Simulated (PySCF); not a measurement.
CH₄Si: single-point calculation

- system: CH₄Si, SMILES C[SiH]
- method: CISD/6-311++G(2d,2p), RHF, sfX2C (PySCF 2.14.0)

The geometry comes from this level: PBE0-D4/def2-TZVP.

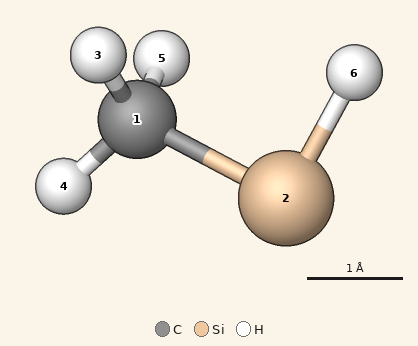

*The structure as given in the input (ball-and-stick view, seen at a tilt; atoms are numbered from 1 in the order of the input).*

### Results in brief

| quantity | value |
| --- | --- |
| outcome | converged |
| total energy | −329.928612 hartree |
| SCF energy | −329.660043 hartree |
| correlation energy | −0.268570 hartree |
| basis functions | 102 |
| HOMO of the SCF reference | −8.68 eV |
| LUMO of the SCF reference | 0.45 eV |
| hardware | 1 thread of Intel Xeon @ 2.70GHz, 189 GiB of memory available, shared host |
| wall time | 17 s |
| peak memory | 0.57 GiB |

### Input file (calc.py)
```python
from pyscf import gto, scf, ci

mol = gto.M(
    atom=[
    ('C', (-0.093500, -0.366000, -0.370300)),
    ('Si', (0.917300, 0.209800, 1.122300)),
    ('H', (-1.156900, -0.410100, -0.102200)),
    ('H', (0.215000, -1.335600, -0.763000)),
    ('H', (-0.024000, 0.382000, -1.170800)),
    ('H', (0.142200, 1.520000, 1.284000)),
],
    max_memory=1860,
    verbose=3,
    symmetry=True,
    basis='6-311++g(2d,2p)',
)

hf = scf.RHF(mol)
hf = hf.x2c()
hf.kernel()

cisd = ci.CISD(hf, frozen=6)
cisd.kernel()
etot = cisd.e_tot
print(f'total energy: {etot:.8f} hartree')
hf.analyze()
```

Run as:
```bash
OMP_NUM_THREADS=1 python calc.py
```

### What the program printed
```
converged SCF energy = -329.660042862051
E(RCISD) = -329.9286124463603  E_corr = -0.2685695843088998
total energy: -329.92861245 hartree
**** MO energy ****
MO #1   energy= -68.9247215489707  occ= 2
MO #2   energy= -11.2115858858612  occ= 2
MO #3   energy= -6.15758407339473  occ= 2
MO #4   energy= -4.23411637859041  occ= 2
MO #5   energy= -4.23281258801024  occ= 2
MO #6   energy= -4.23201742305653  occ= 2
MO #7   energy= -0.948123920695622 occ= 2
MO #8   energy= -0.637802815896548 occ= 2
MO #9   energy= -0.562542898376202 occ= 2
MO #10  energy= -0.553598468423096 occ= 2
MO #11  energy= -0.440358925516305 occ= 2
MO #12  energy= -0.318920907449632 occ= 2
MO #13  energy= 0.0164146878800582 occ= 0
MO #14  energy= 0.042151998885426  occ= 0
MO #15  energy= 0.0685787823648487 occ= 0
MO #16  energy= 0.0756210946416044 occ= 0
MO #17  energy= 0.0769664257482861 occ= 0
MO #18  energy= 0.0939941651612799 occ= 0
MO #19  energy= 0.105631910730692  occ= 0
MO #20  energy= 0.108925048188004  occ= 0
MO #21  energy= 0.116734718135928  occ= 0
MO #22  energy= 0.154771444251912  occ= 0
MO #23  energy= 0.173700587556928  occ= 0
MO #24  energy= 0.185075115480955  occ= 0
MO #25  energy= 0.190425933423209  occ= 0
MO #26  energy= 0.221769126494602  occ= 0
MO #27  energy= 0.257801411220011  occ= 0
MO #28  energy= 0.279199701258402  occ= 0
MO #29  energy= 0.284528156490379  occ= 0
MO #30  energy= 0.36355487482666   occ= 0
MO #31  energy= 0.399557529522774  occ= 0
MO #32  energy= 0.411532038831551  occ= 0
MO #33  energy= 0.455916734444275  occ= 0
MO #34  energy= 0.458056541119275  occ= 0
MO #35  energy= 0.469592071203359  occ= 0
MO #36  energy= 0.485168194409508  occ= 0
MO #37  energy= 0.52583421265894   occ= 0
MO #38  energy= 0.597018698367314  occ= 0
MO #39  energy= 0.601055713836881  occ= 0
MO #40  energy= 0.618138732999812  occ= 0
MO #41  energy= 0.672385042786272  occ= 0
MO #42  energy= 0.731482399675939  occ= 0
MO #43  energy= 0.742436823595921  occ= 0
MO #44  energy= 0.76191733102497   occ= 0
MO #45  energy= 0.826463815420701  occ= 0
MO #46  energy= 0.860052173686101  occ= 0
MO #47  energy= 0.892792257951524  occ= 0
MO #48  energy= 0.926785221662174  occ= 0
MO #49  energy= 0.951078353029706  occ= 0
MO #50  energy= 0.990189971406859  occ= 0
MO #51  energy= 1.06033044802652   occ= 0
MO #52  energy= 1.08224432208557   occ= 0
MO #53  energy= 1.22758953336713   occ= 0
MO #54  energy= 1.27015218082008   occ= 0
MO #55  energy= 1.27847058078887   occ= 0
MO #56  energy= 1.2891864855938    occ= 0
MO #57  energy= 1.3368554857505    occ= 0
MO #58  energy= 1.38479374770373   occ= 0
MO #59  energy= 1.41031485563748   occ= 0
MO #60  energy= 1.45475642008211   occ= 0
MO #61  energy= 1.49849094375567   occ= 0
MO #62  energy= 1.53689375073283   occ= 0
MO #63  energy= 1.59289395433816   occ= 0
MO #64  energy= 1.61131901206608   occ= 0
MO #65  energy= 1.66917204839854   occ= 0
MO #66  energy= 1.68652384247704   occ= 0
MO #67  energy= 1.80584836081747   occ= 0
MO #68  energy= 1.95785618597802   occ= 0
MO #69  energy= 2.00464986131341   occ= 0
MO #70  energy= 2.03400187173163   occ= 0
MO #71  energy= 2.08862674079427   occ= 0
MO #72  energy= 2.12705586939797   occ= 0
MO #73  energy= 2.90468862313488   occ= 0
MO #74  energy= 2.92085104781432   occ= 0
MO #75  energy= 3.00872115604344   occ= 0
MO #76  energy= 3.23987958647149   occ= 0
MO #77  energy= 3.49530999377377   occ= 0
MO #78  energy= 3.50239597826643   occ= 0
MO #79  energy= 3.52208324309437   occ= 0
MO #80  energy= 3.69927519151186   occ= 0
MO #81  energy= 3.70379077608329   occ= 0
MO #82  energy= 3.83208690135076   occ= 0
MO #83  energy= 3.93478221531554   occ= 0
MO #84  energy= 3.98333375784453   occ= 0
MO #85  energy= 4.12337958126671   occ= 0
MO #86  energy= 4.18509952472418   occ= 0
MO #87  energy= 4.23057154971502   occ= 0
MO #88  energy= 4.28629184946567   occ= 0
MO #89  energy= 4.32959850485197   occ= 0
MO #90  energy= 4.44548806425377   occ= 0
MO #91  energy= 4.45074491157601   occ= 0
MO #92  energy= 4.45872003433137   occ= 0
MO #93  energy= 4.57669129912547   occ= 0
MO #94  energy= 4.74154582198003   occ= 0
MO #95  energy= 5.39085469256349   occ= 0
MO #96  energy= 5.43203067285914   occ= 0
MO #97  energy= 6.12390859396453   occ= 0
MO #98  energy= 12.1391931532356   occ= 0
MO #99  energy= 12.1995485128806   occ= 0
MO #100 energy= 12.2639983085041   occ= 0
MO #101 energy= 24.9017856646113   occ= 0
MO #102 energy= 137.771585755883   occ= 0
 ** Mulliken atomic charges  **
charge of    0C =     -0.55225
charge of    1Si =      0.38616
charge of    2H =      0.10983
charge of    3H =      0.10154
charge of    4H =      0.10984
charge of    5H =     -0.15512
Dipole moment(X, Y, Z, Debye): -0.74652, -0.09882, -0.85812
```

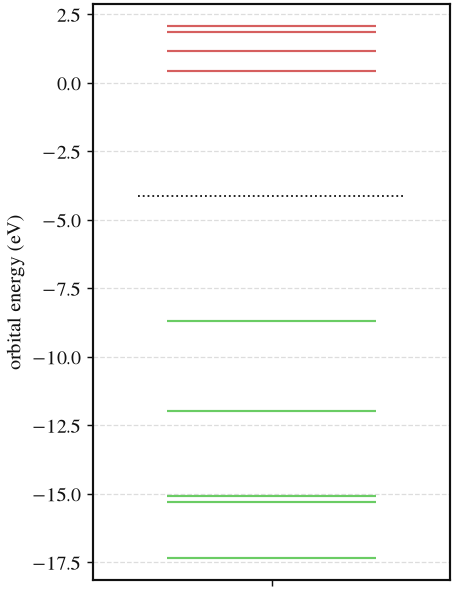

*Orbital energies near the frontier (SCF reference); the dotted line parts filled from empty levels, and levels within 0.02 eV of each other stand side by side.*

Highest filled −8.68 eV, lowest empty 0.45 eV, 9.13 eV apart.
